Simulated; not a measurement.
# Layer-resolved density of states of Ca/W(110)

The density of states of Ca/W(110), projected onto the atoms of each layer (PBE, 6 × 6 k-points in the plane). Symbols along the top name the layers, the dashed line is the Fermi level. The brightest or darkest 1 % of values share one colour.

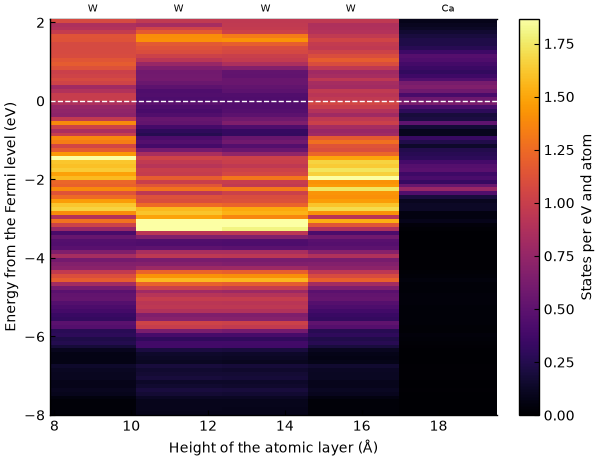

The filled Ca states in this window gather around −2.0 eV: 55 % of them lie within 0.75 eV of it. Within 1 eV of the Fermi level the W layer at 9.0 Å has the most states, 0.99 per eV and atom, and the Ca layer at 18.2 Å (one atom a cell, where full layers have four) the fewest, 0.38. There is one Ca atom to 28.2 Å² of surface. Ca sits on the upper face alone. The lower face is bare. Only some of the empty bands were computed, so the map stops below the last of them and may lack states near its top. Spin–orbit coupling is left out.

The run (relaxation of atoms and DOS, PBE, CaW16, 17 atoms, k-mesh 6×6×1, cutoff 420 eV) took 15 min on 4 threads of Arm Neoverse N1, shared host.
